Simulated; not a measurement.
CH5BOSi (SMILES BC(O)=[SiH2])

```xyz
9

B    -0.1045    1.2870   -0.3215
C     0.3702   -0.1452   -0.1686
O     1.5414   -0.6224   -0.7043
Si   -0.7107   -1.1826    0.7625
H     0.5650    2.0814   -0.9485
H    -1.1424    1.6409    0.1752
H     1.9638    0.1177   -1.1694
H    -1.9566   -0.6074    1.3146
H    -0.4716   -2.6248    1.0492
```

Theory: RKS B3LYP/cc-pVDZ.

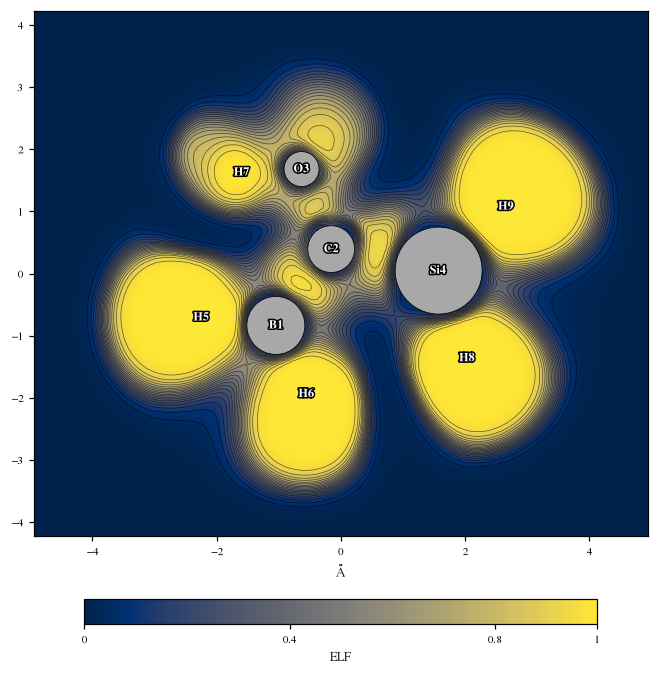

Figure 1. ELF on the molecular plane. Grey discs cover the atomic cores.

Interpret the plot.

Answer.
- The plane passes through B, C, O, Si and H nuclei.
- C–O (1.37 Å): the ELF peaks at about 0.90 between the atoms; a shared but strongly polarised pair.
- C–B (1.52 Å): the ELF peaks at about 0.95 between the atoms: localised, covalent bonding.
- C–Si (1.76 Å): the ELF peaks at about 0.95 between the atoms; a covalent bond.
- O–H (0.97 Å): the ELF climbs to about 1 towards the hydrogen, as it does in any bond to H (an ordinary covalent bond to hydrogen).
- B–H (1.20 Å): the ELF climbs to about 1 towards the hydrogen: a covalent bond by its length.
- The ELF also peaks beside O3, away from the bonds: lone-pair regions.

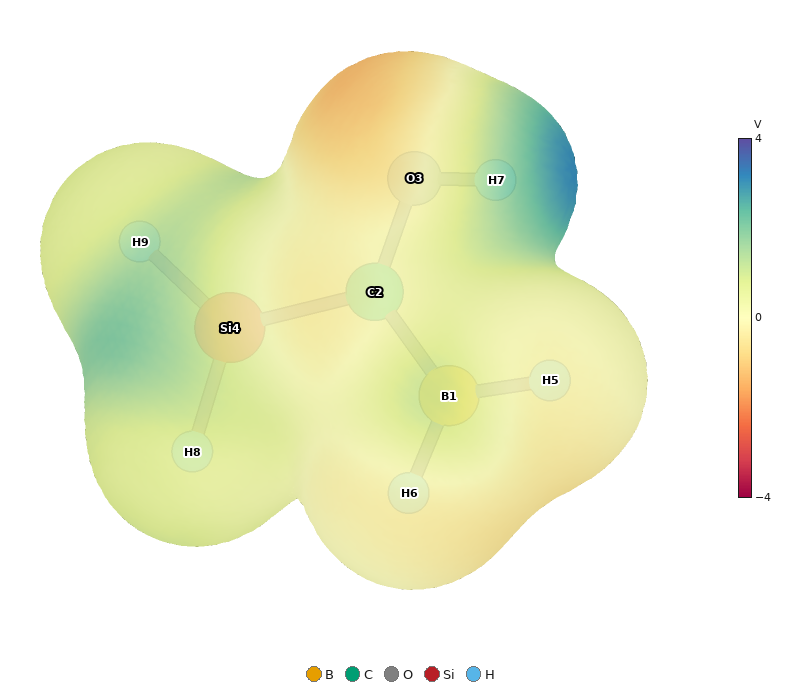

Figure 2. The electrostatic potential painted on the density surface at 0.004 e/bohr³, seen at a tilt; the colour scale runs from red (negative) to blue (positive).

Which sites attract a positive test charge, and which a negative one?

Answer. A positive charge is drawn to the negative regions and a negative charge to the positive ones. The most negative region (about −1.3 V) lies over O3, the most positive (about +3.0 V) over H7. O3 is a likely acceptor of a hydrogen bond.

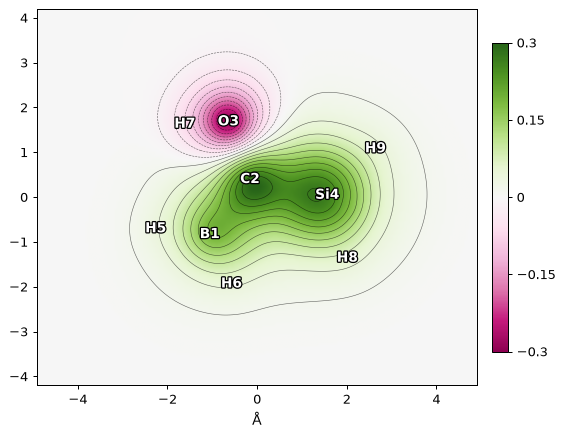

Figure 3. The HOMO on a plane 0.8 Å above the molecular plane (values in Å⁻³ᐟ²; the overall sign is arbitrary).

Describe this orbital and give its energy.

Answer. By Hirshfeld shares it lies mainly on Si4 (about 35 %), C2 (about 25 %), O3 (about 25 %) and B1 (about 15 %); it changes sign across the molecular plane (π type); π-bonding across B1–C2 and C2–Si4; π-antibonding (a node) across C2–O3. Its energy is −5.97 eV.

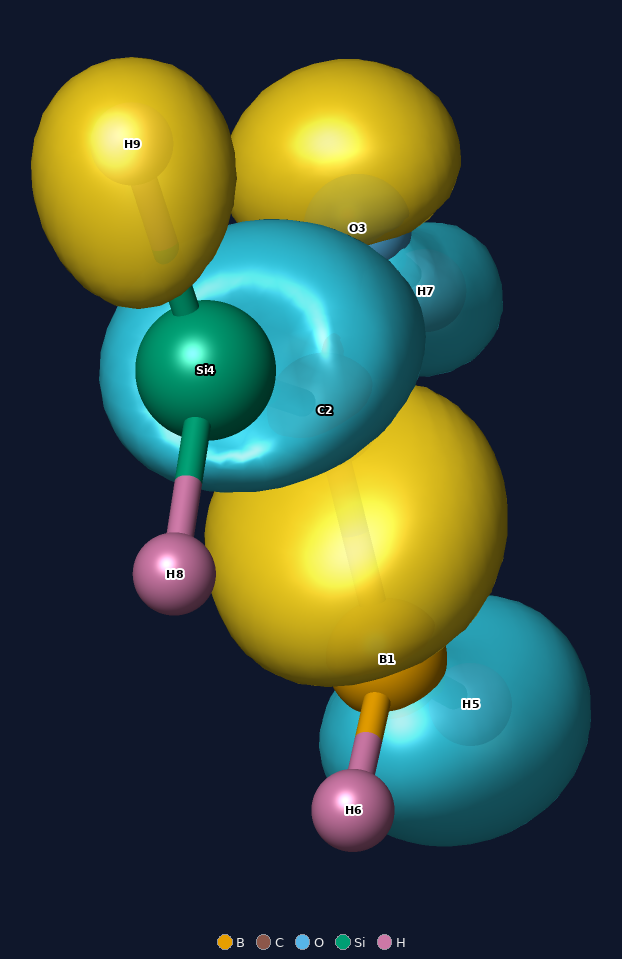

Figure 4. The HOMO−1 at ±0.15 Å⁻³ᐟ² (yellow and cyan are the two phases), seen at an oblique angle.

Where does this orbital lie, and at what energy?

Answer. By Hirshfeld shares it lies mainly on C2 (about 30 %), B1 (about 20 %), O3 (about 15 %), Si4 (about 15 %) and H5 (about 10 %); it is symmetric in the molecular plane (an in-plane orbital: σ, lone-pair or in-plane π type). Its energy is −8.33 eV.

Run time: the B3LYP/cc-pVDZ relaxation behind this (9 atoms in its input) took 34 s (wall time) on one thread of Arm Neoverse V2, with a peak memory of 0.16 GiB. The command was `dft run input.yaml --threads 1 --pin off --max-ram 2048MiB --backend cpu --events-out ev --progress --plain --runs-dir out`. The host was shared with other jobs. The program was a development build.
